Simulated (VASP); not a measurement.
# 1T-TaO₂ bilayer: electron bands

1T-TaO₂ bilayer; a = 2.995 Å in the plane. These bands were computed with LDA in VASP (a plane-wave cutoff of 520 eV and 12 × 12 × 1 k-points). Dots are the computed points. Zero is the Fermi level.

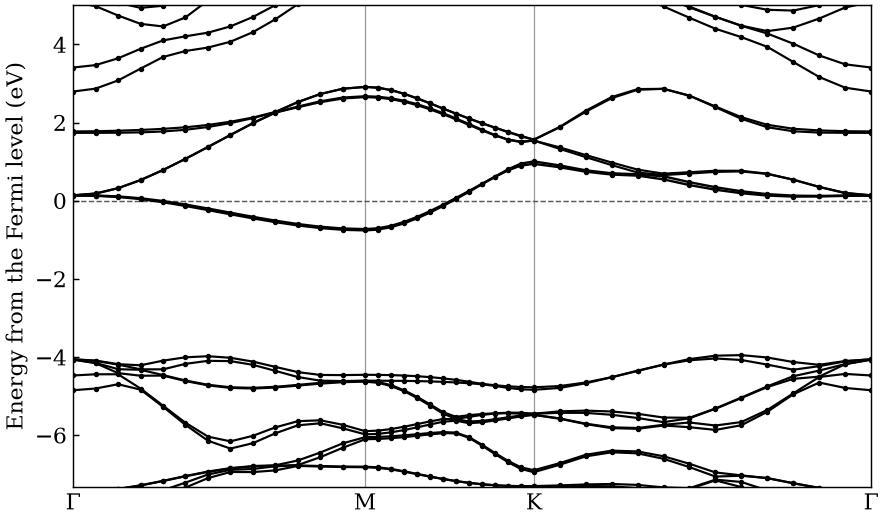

Two bands cross the Fermi level on these lines, so there is no gap. The lowest of them runs from −0.76 eV at M to 0.95 eV at K. Another, higher up, runs from −0.72 eV at M to 1.01 eV at K. Spin–orbit coupling is left out.

Run time: 58 s on 2 MPI ranks of Intel Xeon 6975P-C (Granite Rapids), shared host (VASP, SCF, bands and DOS, LDA, TaO2, 6 atoms, k-mesh 12×12×1, cutoff 520 eV).
